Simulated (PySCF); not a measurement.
**Run report: C₂H₈P (charge +1), geometry relaxation**

System: C₂H₈P, charge +1.
Method: PBE0-D3(BJ)/def2-SVPD geometry optimisation, gas phase (PySCF 2.14.0).

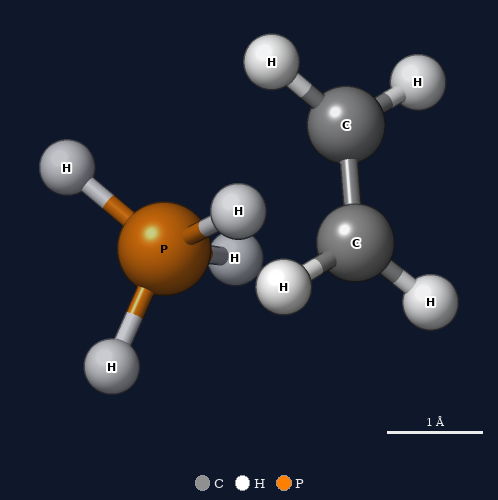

Figure 1. The input geometry (ball-and-stick view, seen at a tilt). Bond lengths as drawn: C–C 1.30 Å, C–H 1.05 to 1.12 Å and H–P 1.36 to 1.41 Å.

### Input
```
{"job": {"xc": "PBE0", "basis": "def2-SVPD", "d3": "d3bj", "grid": 2, "kind": "geom", "shake": 0.01}, "charge": 1, "multiplicity": 1, "parts": [{"atoms": "0-5", "charge": 0, "multiplicity": 1}, {"atoms": "6-10", "charge": 1, "multiplicity": 1}]}
C     -0.610804    -0.112257     0.211140
C      0.676710    -0.035671     0.032433
H     -1.287497     0.765286     0.027260
H     -1.089362    -0.976828     0.557365
H      1.179096     0.873523    -0.268720
H      1.319739    -0.862994     0.265045
P     -0.030088    -1.011118    -3.268696
H      0.220906    -2.344017    -3.443933
H     -1.326821    -0.770023    -3.672445
H      0.118673    -0.623784    -1.918202
H      0.791858    -0.333439    -4.107896
```

The first line tells a small driver script what to run in PySCF; the rest is the geometry in Å.

Run on 1 CPU thread, shared host.

Command:
```bash
OMP_NUM_THREADS=1 python <driver script> task.json out
```

### The program's output
```
step   0  E = -421.64718647  max force = 0.043261
step   1  E = -421.65451777  max force = 0.007747
step   2  E = -421.65475255  max force = 0.002659
step   3  E = -421.65476066  max force = 0.001398
step   4  E = -421.65477696  max force = 0.000237
step   5  E = -421.65477831  max force = 0.000086
optimisation converged
```

### Trajectory as extended XYZ (Å, eV, eV/Å), 6 frames, from step=0 to step=5
```
11
Properties=species:S:1:pos:R:3:forces:R:3 step=0 energy=-11473.60435
C    -0.6108   -0.1123    0.2111   -2.1922   2.2246  -0.4779
C     0.6767   -0.0357    0.0324    1.8030   0.2761  -0.1586
H    -1.2875    0.7653    0.0273    0.6004  -0.6766   0.1514
H    -1.0894   -0.9768    0.5574   -0.7574  -1.5738   0.6324
H     1.1791    0.8735   -0.2687    0.1072   0.4325  -0.1496
H     1.3197   -0.8630    0.2651    0.4687  -0.6341   0.1543
P    -0.0301   -1.0111   -3.2687   -0.4838  -0.0265   0.3728
H     0.2209   -2.3440   -3.4439    0.1841  -1.0602  -0.0940
H    -1.3268   -0.7700   -3.6724   -0.7103   0.1135  -0.2401
H     0.1187   -0.6238   -1.9182    0.1022   0.1734   0.6326
H     0.7919   -0.3334   -4.1079    0.8781   0.7510  -0.8234
11
Properties=species:S:1:pos:R:3:forces:R:3 step=1 energy=-11473.80385
C    -0.4937   -0.0572    0.2179    0.0684  -0.3984   0.0979
C     0.8328    0.0163    0.0826    0.1429   0.0452  -0.1048
H    -1.1352    0.7962    0.0439   -0.2312   0.3423  -0.0702
H    -0.9724   -0.9748    0.5689   -0.0404  -0.0101   0.0151
H     1.3219    0.9447   -0.2214    0.0379   0.0291   0.0178
H     1.4791   -0.8344    0.3104    0.0223  -0.0171   0.0234
P    -0.1805   -1.0528   -3.2999   -0.0473  -0.0028   0.0834
H     0.0888   -2.4339   -3.4694   -0.0345   0.1730   0.0177
H    -1.5070   -0.8125   -3.7378    0.1711  -0.0399   0.0345
H    -0.0232   -0.6490   -1.9012   -0.0013  -0.0491  -0.2131
H     0.6931   -0.3337   -4.1514   -0.0878  -0.0722   0.0984
11
Properties=species:S:1:pos:R:3:forces:R:3 step=2 energy=-11473.81024
C    -0.4954   -0.0685    0.2128    0.0035   0.1367  -0.0071
C     0.8333    0.0138    0.0712    0.0167  -0.0515   0.0360
H    -1.1346    0.8039    0.0383   -0.0011  -0.0833   0.0119
H    -0.9792   -0.9819    0.5701    0.0007   0.0085  -0.0175
H     1.3250    0.9455   -0.2222   -0.0285   0.0022  -0.0093
H     1.4834   -0.8330    0.3063    0.0120  -0.0118  -0.0091
P    -0.1822   -1.0510   -3.2935   -0.0033   0.0079   0.0235
H     0.0871   -2.4246   -3.4620   -0.0002   0.0075   0.0067
H    -1.4999   -0.8147   -3.7353    0.0027  -0.0033  -0.0054
H    -0.0228   -0.6464   -1.9065    0.0005  -0.0108  -0.0415
H     0.6890   -0.3360   -4.1410   -0.0029  -0.0021   0.0118
11
Properties=species:S:1:pos:R:3:forces:R:3 step=3 energy=-11473.81046
C    -0.4927   -0.0619    0.2150   -0.0120  -0.0392   0.0024
C     0.8369    0.0110    0.0741   -0.0485   0.0719  -0.0105
H    -1.1432    0.8014    0.0391    0.0691  -0.0240   0.0078
H    -0.9754   -0.9776    0.5670   -0.0143  -0.0044   0.0046
H     1.3236    0.9443   -0.2221    0.0256  -0.0101  -0.0010
H     1.4867   -0.8377    0.3058   -0.0176   0.0062  -0.0006
P    -0.1834   -1.0508   -3.2937    0.0000   0.0060   0.0059
H     0.0871   -2.4233   -3.4599    0.0049  -0.0178   0.0040
H    -1.4995   -0.8161   -3.7380   -0.0184   0.0021  -0.0085
H    -0.0244   -0.6458   -1.9099    0.0003   0.0001   0.0001
H     0.6886   -0.3364   -4.1389    0.0109   0.0092  -0.0043
11
Properties=species:S:1:pos:R:3:forces:R:3 step=4 energy=-11473.81090
C    -0.4931   -0.0641    0.2165    0.0122  -0.0103  -0.0078
C     0.8357    0.0135    0.0750   -0.0026  -0.0058  -0.0052
H    -1.1376    0.8011    0.0404   -0.0060   0.0119   0.0029
H    -0.9774   -0.9794    0.5678    0.0008   0.0013   0.0043
H     1.3255    0.9448   -0.2226   -0.0027   0.0020   0.0051
H     1.4849   -0.8355    0.3056    0.0005   0.0009   0.0014
P    -0.1839   -1.0509   -3.2945   -0.0039   0.0024   0.0024
H     0.0875   -2.4241   -3.4592    0.0016  -0.0025   0.0037
H    -1.5005   -0.8166   -3.7401   -0.0013  -0.0011  -0.0035
H    -0.0259   -0.6455   -1.9106   -0.0015  -0.0010  -0.0045
H     0.6893   -0.3360   -4.1389    0.0029   0.0022   0.0011
11
Properties=species:S:1:pos:R:3:forces:R:3 step=5 energy=-11473.81094
C    -0.4925   -0.0647    0.2158    0.0020   0.0003   0.0037
C     0.8361    0.0128    0.0741    0.0010   0.0011   0.0032
H    -1.1360    0.8020    0.0415   -0.0044   0.0007   0.0006
H    -0.9773   -0.9792    0.5686    0.0002   0.0002  -0.0024
H     1.3247    0.9452   -0.2215    0.0029  -0.0009  -0.0008
H     1.4858   -0.8357    0.3053    0.0005  -0.0008  -0.0025
P    -0.1846   -1.0509   -3.2948   -0.0037   0.0005  -0.0019
H     0.0880   -2.4242   -3.4578    0.0007   0.0010   0.0025
H    -1.5008   -0.8175   -3.7424    0.0015  -0.0017  -0.0031
H    -0.0282   -0.6447   -1.9111   -0.0011  -0.0001  -0.0011
H     0.6898   -0.3359   -4.1382    0.0005  -0.0001   0.0017
```

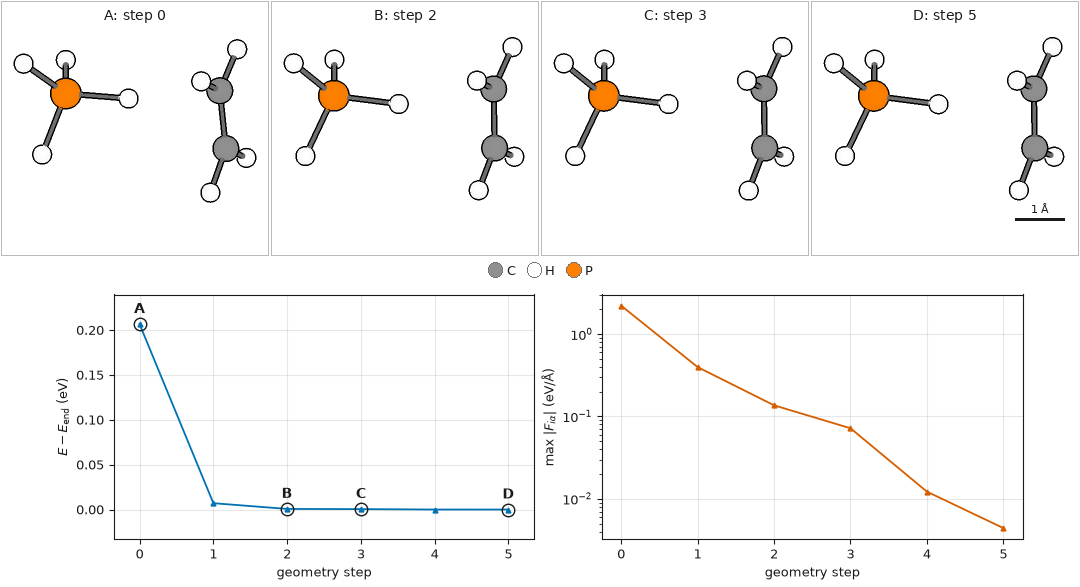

Figure 2. Frames of the relaxation (ball-and-stick view, seen at a tilt) above the curves, on which the letters mark them (steps are counted from 0).

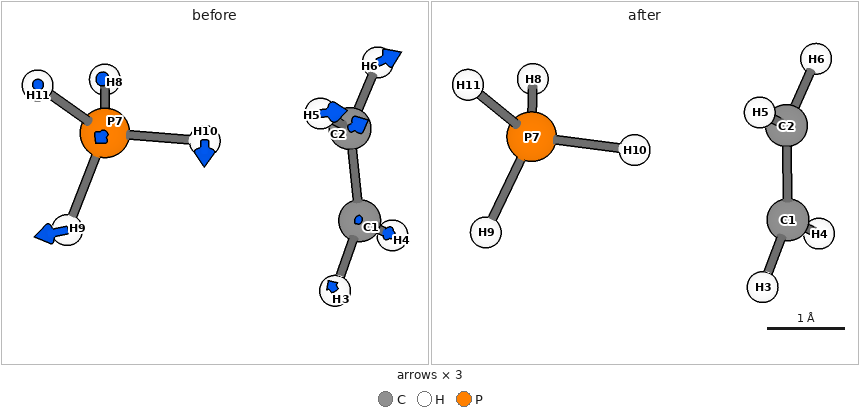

Figure 3. Before (left) and after (right) the relaxation, at one scale (ball-and-stick view, seen at a tilt). The blue arrows give the displacements, magnified 3 times. After 5 geometry steps the energy has fallen by 0.207 eV. Largest force component: 2.2 eV/Å at the start, 0.0044 eV/Å at the end. The largest move after the best rigid fit is that of H9, 0.17 Å. By element the largest moves are H 0.17 Å, C 0.11 Å, P 0.08 Å. Among the contacts that change: P7–H11 1.356 → 1.410 Å, C1–H4 1.047 → 1.094 Å, P7–H8 1.368 → 1.410 Å, P7–H10 1.413 → 1.451 Å. (Atoms are counted from 1 in the order of the input.)

### Summary

- outcome: converged
- total energy: −421.654778 hartree
- point group: C1
- wall time: 36 s
- peak memory: 0.55 GiB

Hardware: one thread of Arm Neoverse V1. The machine was shared with other jobs.
